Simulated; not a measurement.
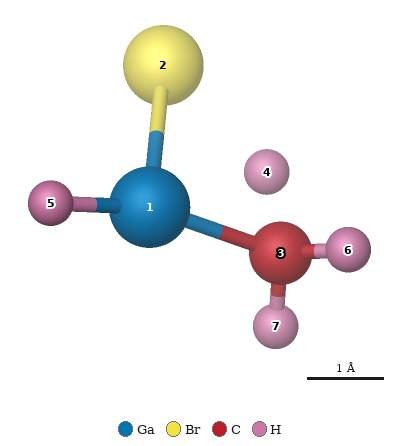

Fig. 1: The input geometry (ball-and-stick view, seen at a tilt; atoms are numbered from 1 in the order of the input). Sticks mark near contacts.

**Geometry relaxation, with input and output: CH4BrGa**

System: CH4BrGa.
Method: RKS LDA/def2-SVP.

The input holds or restrains some coordinates. It belongs to a series of runs on one base structure; here: pulled along the bonds that form and break, towards end B. Figures and captions count atoms from 1; the log counts them from 0 in places.

**The program's output**
```
The last accepted step is kept in [file] (removed where the run ends without a failure and the disk answers)
Engine: dft, aarch64-unknown-linux-gnu
Functional definition: SPW92
  exchange = slater_x
  correlation = pw_c
1090 factors; their error is unknown
mean field evaluation 1: about -123309.2889 eV, gradient 6.8e1 eV
mean field evaluation 2: about -123244.5239 eV, gradient 1.3e2 eV
mean field evaluation 4: about -123318.3605 eV, gradient 2.0e1 eV
mean field evaluation 8: about -123319.7469 eV, gradient 2.5e-1 eV
mean field evaluation 16: about -123319.6661 eV, gradient 1.1e-3 eV
mean field -123319.66610258 eV, -4531.9141401978 hartree, gradient 6.3e-5 eV, S^2 0.000000; 0 other end points of the search recorded, 0 dependent functions left out
the calculation of the forces begins
reference -123319.66613678 eV, -4531.9141414548 hartree; 38, 38 occupied and 60, 60 virtual orbitals, 1090 factors
relax step   1: F+E_penalty+E_count = -123319.66610258 eV  Δ(F+E_penalty+E_count) = +0.000e0 eV  max|allowed force component| = 3.279e0 eV/Å  E_restraint = 30.17684737 eV  max|allowed force component, restraints' pulls added| = 3.354e1 eV/Å  Δτ_max = 0.0000 Å  (28 SCF iters, accepted)
  distance H 3 - Br 1 = 2.0012 Å
  distance Ga 0 - Br 1 = 2.8234 Å
  distance H 3 - C 2 = 1.3869 Å
these checks for a lower state are left out or cut short: starts, cluster_reference, orbital_swaps, neighbouring_geometries, increment
1090 factors; their error is unknown
mean field -123318.37266829 eV, -4531.8666073645 hartree, gradient 1.9e-5 eV, S^2 0.000000; 0 other end points of the search recorded, 0 dependent functions left out
[... from here on the field's lines of each further geometry are left out, up to the last ...]
relax step   2: F+E_penalty+E_count = -123318.37266829 eV  Δ(F+E_penalty+E_count) = +1.293e0 eV  max|allowed force component| = 2.928e0 eV/Å  E_restraint = 14.60770448 eV  max|allowed force component, restraints' pulls added| = 2.340e1 eV/Å  Δτ_max = 0.1949 Å  (34 SCF iters, accepted)
relax step   3: F+E_penalty+E_count = -123317.85843196 eV  Δ(F+E_penalty+E_count) = +5.142e-1 eV  max|allowed force component| = 2.792e0 eV/Å  E_restraint = 4.90749063 eV  max|allowed force component, restraints' pulls added| = 1.342e1 eV/Å  Δτ_max = 0.1949 Å  (34 SCF iters, accepted)
relax step   4: F+E_penalty+E_count = -123318.07513995 eV  Δ(F+E_penalty+E_count) = -2.167e-1 eV  max|allowed force component| = 1.572e0 eV/Å  E_restraint = 0.27798673 eV  max|allowed force component, restraints' pulls added| = 2.911e0 eV/Å  Δτ_max = 0.1950 Å  (34 SCF iters, accepted)
relax step   5: F+E_penalty+E_count = -123318.20974615 eV  Δ(F+E_penalty+E_count) = -1.346e-1 eV  max|allowed force component| = 5.830e-1 eV/Å  E_restraint = 0.00238750 eV  max|allowed force component, restraints' pulls added| = 5.815e-1 eV/Å  Δτ_max = 0.1932 Å  (29 SCF iters, accepted)
relax step   6: F+E_penalty+E_count = -123318.22844603 eV  Δ(F+E_penalty+E_count) = -1.870e-2 eV  max|allowed force component| = 3.660e-1 eV/Å  E_restraint = 0.00439992 eV  max|allowed force component, restraints' pulls added| = 3.207e-1 eV/Å  Δτ_max = 0.1827 Å  (29 SCF iters, accepted)
relax step   7: F+E_penalty+E_count = -123318.23472508 eV  Δ(F+E_penalty+E_count) = -6.279e-3 eV  max|allowed force component| = 7.656e-1 eV/Å  E_restraint = 0.00401839 eV  max|allowed force component, restraints' pulls added| = 7.656e-1 eV/Å  Δτ_max = 0.1930 Å  (29 SCF iters, accepted)
relax step   8: F+E_penalty+E_count = -123318.25161256 eV  Δ(F+E_penalty+E_count) = -1.689e-2 eV  max|allowed force component| = 3.533e-1 eV/Å  E_restraint = 0.00620540 eV  max|allowed force component, restraints' pulls added| = 9.592e-2 eV/Å  Δτ_max = 0.2000 Å  (35 SCF iters, accepted)
relax step   9: F+E_penalty+E_count = -123318.22234545 eV  Δ(F+E_penalty+E_count) = +2.927e-2 eV  max|allowed force component| = 6.765e-1 eV/Å  E_restraint = 0.00586068 eV  max|allowed force component, restraints' pulls added| = 6.875e-1 eV/Å  Δτ_max = 0.1907 Å  (29 SCF iters, rejected (line search))
relax step  10: F+E_penalty+E_count = -123318.25126685 eV  Δ(F+E_penalty+E_count) = +3.457e-4 eV  max|allowed force component| = 2.489e-1 eV/Å  E_restraint = 0.00609712 eV  max|allowed force component, restraints' pulls added| = 1.911e-1 eV/Å  Δτ_max = 0.0935 Å  (28 SCF iters, rejected (line search))
the calculation of the forces begins
reference -123318.25375648 eV, -4531.8622374361 hartree; 38, 38 occupied and 60, 60 virtual orbitals, 1090 factors
relax step  11: F+E_penalty+E_count = -123318.25372102 eV  Δ(F+E_penalty+E_count) = -2.108e-3 eV  max|allowed force component| = 3.422e-1 eV/Å  E_restraint = 0.00401362 eV  max|allowed force component, restraints' pulls added| = 6.176e-2 eV/Å  Δτ_max = 0.0467 Å  (28 SCF iters, accepted)
  distance H 3 - Br 1 = 1.4990 Å
  distance Ga 0 - Br 1 = 3.7180 Å
  distance H 3 - C 2 = 2.3581 Å
1090 factors; their error is unknown
mean field evaluation 96: about -123303.9772 eV, gradient 7.8e1 eV
```

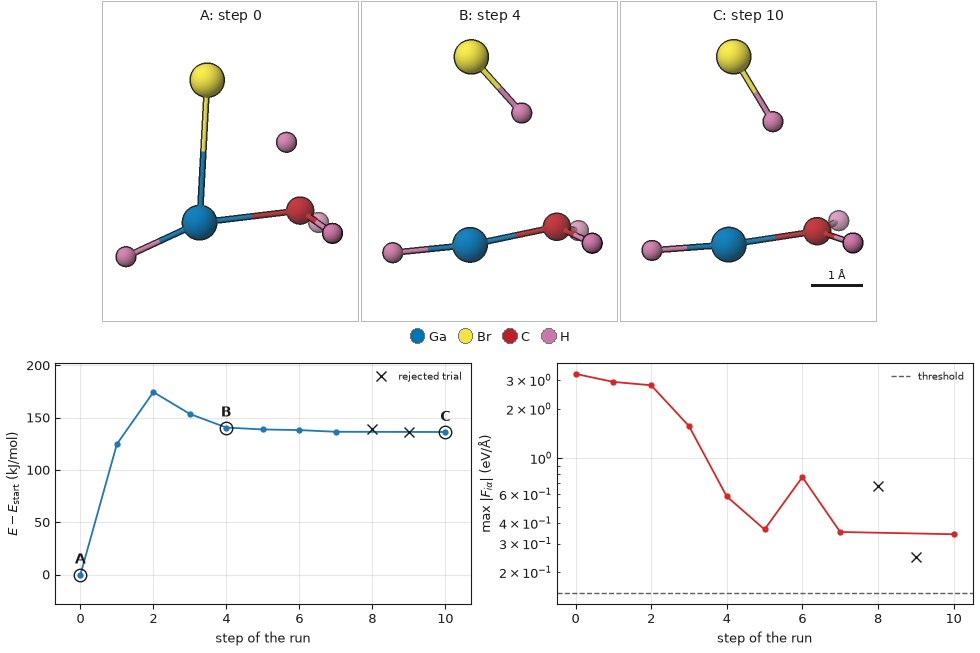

Fig. 2: Frames of the restrained relaxation (ball-and-stick view, seen on its broad side) above the curves, on which the letters mark them (the first geometry is step 0 here and step 1 in the log).

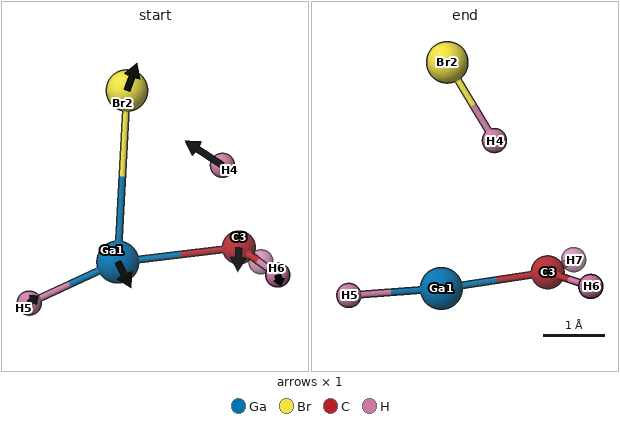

Fig. 3: Before (left) and after (right) the restrained relaxation, at one scale (ball-and-stick view, seen on its broad side). The black arrows give the displacements, at true length. Over 10 geometry steps the energy rises by 136.3 kJ/mol. Largest force component: 3.3 eV/Å at the start, 0.34 eV/Å at the end. The line search rejected the trial steps at points 8, 9 (counted from 0) and went back. H4 moves most after the best rigid fit: 0.76 Å. By element the largest moves are H 0.76 Å, Br 0.50 Å, Ga 0.49 Å, C 0.41 Å. Among the contacts that change: Ga1–Br2 2.823 → 3.718 Å, Br2–H4 2.001 → 1.499 Å, Ga1–C3 2.015 → 1.776 Å, Ga1–H5 1.604 → 1.535 Å. New bonds form: Br2–H4 (2.00 → 1.50 Å). Among the angles that change: C3–Ga1–H5 161.6° → 175.5°, H6–C3–H7 110.7° → 117.5°, Ga1–C3–H7 113.9° → 120.0°. (Atoms are counted from 1 in the order of the input.)

```
mean field -123318.25372102 eV, -4531.8622361329 hartree, gradient 1.5e-5 eV, S^2 0.000000; 1 other end points of the search recorded, 0 dependent functions left out
the calculation of the forces begins
reference -123318.25375648 eV, -4531.8622374361 hartree; 38, 38 occupied and 60, 60 virtual orbitals, 1090 factors
Total energy: -123318.25375648 eV, -4531.8622374361 hartree
Atom 0 at    -0.925014     0.323988    -0.822327 Å, force     0.035811    -0.010471     0.011112 eV/Å
Atom 1 at     0.307922     1.137465     2.589681 Å, force     0.001263    -0.181797    -0.286200 eV/Å
Atom 2 at     0.483640    -0.755375    -0.744242 Å, force     0.020372     0.132822     0.342234 eV/Å
Atom 3 at     0.410146     0.244376     1.390142 Å, force    -0.009169     0.023327    -0.078318 eV/Å
Atom 4 at    -2.130963     1.272882    -0.771163 Å, force     0.006198    -0.009056     0.021830 eV/Å
Atom 5 at     0.366720    -1.849277    -0.633100 Å, force    -0.014309     0.061758    -0.016153 eV/Å
Atom 6 at     1.487450    -0.374159    -1.008992 Å, force    -0.040166    -0.016584     0.005494 eV/Å
Dipole moment:    -0.318179    -0.038230    -0.509817 e Å
```

**Trajectory as extended XYZ (Å, eV, eV/Å), 11 frames, from step=1 to step=11**
```
7
Properties=species:S:1:pos:R:3:forces:R:3 step=1 energy=-123319.66610
Ga   -0.9789    0.5413   -0.4006    1.4127  -0.2405   1.3782
Br   -0.0301    1.1210    2.1946   -1.0510   0.2914  -1.0415
C     0.6217   -0.6814   -0.3515   -0.9600   2.1053   3.1643
H     0.7741   -0.2224    0.9483    0.0524  -1.5260  -3.2792
H    -2.2524    1.3602   -0.9301    0.4152  -0.2781   0.2757
H     0.4316   -1.7473   -0.4525   -0.3250  -0.7149  -0.0391
H     1.4339   -0.3715   -1.0082    0.4557   0.3628  -0.4583
7
Properties=species:S:1:pos:R:3:forces:R:3 step=2 energy=-123318.37267
Ga   -1.0192    0.4998   -0.5463    2.3877  -1.2282   0.9510
Br    0.0561    1.0995    2.2920   -0.4449  -0.1565  -0.9413
C     0.5904   -0.7024   -0.4534   -1.7456   2.6557   2.9282
H     0.7543   -0.1254    1.1162   -0.4356  -0.5911  -2.1882
H    -2.2546    1.3607   -0.9316   -0.0848   0.0760   0.1745
H     0.4292   -1.7629   -0.4573   -0.4225  -1.2186  -0.1622
H     1.4437   -0.3694   -1.0196    0.7457   0.4628  -0.7619
7
Properties=species:S:1:pos:R:3:forces:R:3 step=3 energy=-123317.85843
Ga   -1.0413    0.4534   -0.6764    2.7923  -1.9089   0.2478
Br    0.1306    1.0800    2.3769    0.2210  -0.6260  -0.7861
C     0.5534   -0.7240   -0.5641   -2.5122   2.7363   1.4745
H     0.7364   -0.0278    1.2840   -0.7069   0.4229  -0.5320
H    -2.2578    1.3636   -0.9290   -0.1394   0.1390   0.2149
H     0.4232   -1.7823   -0.4602   -0.3657  -1.2013  -0.0325
H     1.4554   -0.3630   -1.0312    0.7109   0.4380  -0.5865
7
Properties=species:S:1:pos:R:3:forces:R:3 step=4 energy=-123318.07514
Ga   -1.0320    0.3735   -0.8358    1.5722  -1.0290   0.1086
Br    0.2148    1.0610    2.4821    0.2180  -0.3290  -0.2546
C     0.4832   -0.7230   -0.6862   -1.2331   1.0644   0.4009
H     0.7114    0.0775    1.4463   -0.4266   0.3224  -0.1474
H    -2.2487    1.3592   -0.9152    0.2895  -0.2630   0.1041
H     0.4041   -1.8077   -0.4525   -0.1198   0.2641  -0.1695
H     1.4671   -0.3407   -1.0387   -0.3002  -0.0298  -0.0423
7
Properties=species:S:1:pos:R:3:forces:R:3 step=5 energy=-123318.20975
Ga   -0.9216    0.3120   -0.8333   -0.5174   0.3667  -0.0907
Br    0.1917    1.1441    2.6229    0.1366  -0.2951  -0.3467
C     0.4921   -0.7227   -0.6537    0.5830  -0.3935   0.1474
H     0.5973    0.2154    1.5190   -0.2170   0.1603  -0.0752
H    -2.1266    1.2745   -0.8429    0.0505  -0.0114   0.1023
H     0.3541   -1.8245   -0.6291   -0.0120   0.1451   0.1202
H     1.4129   -0.3989   -1.1829   -0.0236   0.0279   0.1428
7
Properties=species:S:1:pos:R:3:forces:R:3 step=6 energy=-123318.22845
Ga   -0.9424    0.2936   -0.8278    0.2041   0.0343  -0.0064
Br    0.2061    1.1462    2.6047    0.1218  -0.1771  -0.3660
C     0.4793   -0.7759   -0.6780    0.2215   0.3161   0.1166
H     0.5625    0.3143    1.4119   -0.2129  -0.0552   0.0077
H    -2.1177    1.2834   -0.7592   -0.0374  -0.0412   0.0571
H     0.3385   -1.8715   -0.7409    0.0236   0.0281   0.1045
H     1.4735   -0.3901   -1.0107   -0.3207  -0.1049   0.0866
7
Properties=species:S:1:pos:R:3:forces:R:3 step=7 energy=-123318.23473
Ga   -0.9131    0.3345   -0.8565    0.0653  -0.1170   0.1065
Br    0.1890    1.1186    2.6045    0.0709  -0.2199  -0.2998
C     0.5086   -0.7375   -0.7201    0.2255  -0.2763   0.2382
H     0.4923    0.2479    1.4236   -0.1010   0.0737  -0.1007
H    -2.1165    1.2886   -0.7329    0.0532  -0.0043  -0.0160
H     0.3565   -1.8445   -0.5506    0.1339   0.7656  -0.1549
H     1.4831   -0.4077   -1.1680   -0.4478  -0.2219   0.2268
7
Properties=species:S:1:pos:R:3:forces:R:3 step=8 energy=-123318.25161
Ga   -0.9344    0.3243   -0.8172    0.0359  -0.0005   0.0045
Br    0.3479    1.1136    2.5871   -0.0160  -0.1551  -0.2579
C     0.4744   -0.7541   -0.7612    0.0344   0.2710   0.3533
H     0.3931    0.2401    1.3704    0.0103   0.0075  -0.0870
H    -2.1410    1.2733   -0.7992    0.0110  -0.0203   0.0193
H     0.3757   -1.8393   -0.6056   -0.0422  -0.0945  -0.0145
H     1.4842   -0.3580   -0.9743   -0.0333  -0.0081  -0.0177
7
Properties=species:S:1:pos:R:3:forces:R:3 step=9 energy=-123318.22235 accepted=F
Ga   -0.9032    0.3201   -0.8075   -0.0327  -0.0240  -0.0867
Br    0.2333    1.1643    2.6315    0.0047  -0.1635  -0.2800
C     0.5094   -0.7543   -0.6752    0.6750  -0.1560  -0.1951
H     0.4266    0.2809    1.4418    0.0183  -0.0342  -0.1057
H    -2.1071    1.2737   -0.7543    0.0040   0.0332   0.0931
H     0.3610   -1.8665   -0.6812    0.0073   0.5040   0.1250
H     1.4798   -0.4184   -1.1551   -0.6765  -0.1594   0.4495
7
Properties=species:S:1:pos:R:3:forces:R:3 step=10 energy=-123318.25127 accepted=F
Ga   -0.9160    0.3207   -0.8114   -0.0175   0.0115  -0.0541
Br    0.2874    1.1477    2.6083   -0.0074  -0.1439  -0.2489
C     0.4932   -0.7554   -0.7141    0.1606  -0.0016   0.2121
H     0.4091    0.2628    1.4098    0.0177  -0.0332  -0.1167
H    -2.1214    1.2712   -0.7705    0.0030   0.0054   0.0641
H     0.3652   -1.8569   -0.6601   -0.0099   0.1911   0.0417
H     1.4825   -0.3903   -1.0620   -0.1465  -0.0293   0.1018
7
Properties=species:S:1:pos:R:3:forces:R:3 step=11 energy=-123318.25372
Ga   -0.9250    0.3240   -0.8223    0.0358  -0.0105   0.0111
Br    0.3079    1.1375    2.5897    0.0013  -0.1818  -0.2862
C     0.4836   -0.7554   -0.7442    0.0204   0.1328   0.3422
H     0.4101    0.2444    1.3901   -0.0092   0.0233  -0.0783
H    -2.1310    1.2729   -0.7712    0.0062  -0.0091   0.0218
H     0.3667   -1.8493   -0.6331   -0.0143   0.0618  -0.0162
H     1.4874   -0.3742   -1.0090   -0.0402  -0.0166   0.0055
```

This output came from the following input.

**Input file**
```yaml
crystal:
  periodic: [false, false, false]
  atoms:
    - { symbol: Ga, position_ang: [-0.9789, 0.5413, -0.4006] }
    - { symbol: Br, position_ang: [-0.0301, 1.121, 2.1946] }
    - { symbol: C, position_ang: [0.6217, -0.6814, -0.3515] }
    - { symbol: H, position_ang: [0.7741, -0.2224, 0.9483] }
    - { symbol: H, position_ang: [-2.2524, 1.3602, -0.9301] }
    - { symbol: H, position_ang: [0.4316, -1.7473, -0.4525] }
    - { symbol: H, position_ang: [1.4339, -0.3715, -1.0082] }
basis:
  gaussian: { orbitals: def2-SVP }
hamiltonian:
  xc: lda
relax:
  f_tol: 0.15
  max_steps: 25
  restrain:
    - { distance: [3, 1], at: 1.51, k: 30.0 }
    - { distance: [0, 1], at: 3.72, k: 30.0 }
    - { distance: [3, 2], at: 2.37, k: 30.0 }
```

Run as:
```bash
dft run input.yaml --threads 2 --pin off --max-ram 3072MiB --backend cpu --events-out ev --progress --plain --runs-dir out
```

**Results in brief**

```tsv
quantity	value
outcome	converged under the restraints of the input
total energy	−123318.2538 eV
mean-field energy	−123318.2538 eV
largest force (length of the vector) at the end, held atoms and coordinates included	0.368 eV/Å
hardware	2 threads of Arm Neoverse V2, 24 GiB of memory available, shared host
wall time	10 s (CPU time 20 s)
peak memory	0.14 GiB
```
